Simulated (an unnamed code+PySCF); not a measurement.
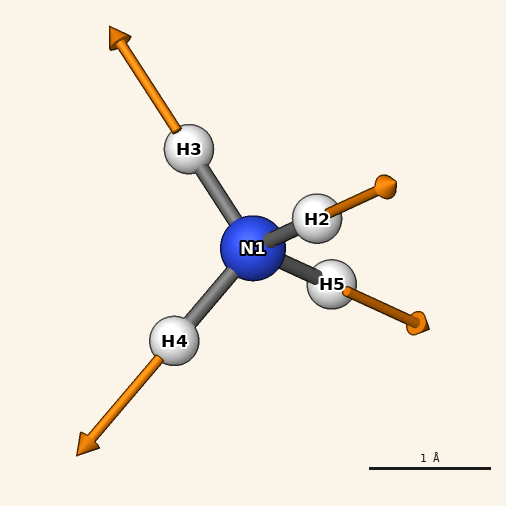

Source: calculation with the unnamed code+PySCF.

Arrows show the forces on the atoms, 3 Å of arrow for 1 eV/Å; forces under a tenth of the largest aren't drawn. State: charge +1, singlet. Level of theory: R-PBE/def2-SVP (unnamed code).

List the force components in the frame of the picture (x right, y up, z towards the viewer), in eV/Å.

```
atom     Fx     Fy     Fz
  N1   0.00   0.00   0.00
  H2   0.19   0.09   0.30
  H3  −0.19   0.29  −0.11
  H4  −0.23  −0.27   0.08
  H5   0.23  −0.11  −0.26
```
